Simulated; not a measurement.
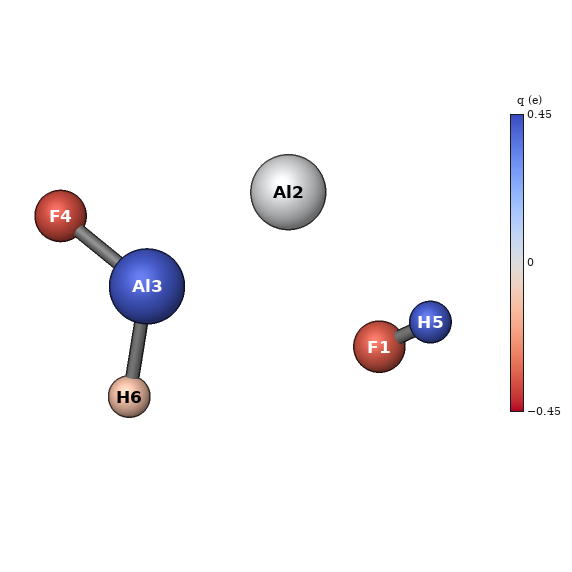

Atoms are coloured by their Mulliken charges. The geometry was computed by an optimisation with PBE0-D4/def2-TZVP. No frequency run is at hand to confirm it as a minimum. Level of theory: RKS PBE0-D4/def2-TZVP.

### Which atom carries the highest charge (most positive or least negative)?

Al3, H5 (0.42 e).

### And the lowest?

F4 (−0.37 e).

List the Mulliken charges.

| atom | value (e) |
| --- | --- |
| F1 | −0.35 |
| Al2 | 0.00 |
| Al3 | 0.42 |
| F4 | −0.37 |
| H5 | 0.42 |
| H6 | −0.13 |

Mulliken values depend strongly on the basis set and can even reverse the polarity of a bond.

A run of the PBE0-D4/def2-TZVP calculation behind this (6 atoms in its input) needed 77 s on 2 threads of AMD EPYC. The host was shared, so the time is rough. The program was a development build.
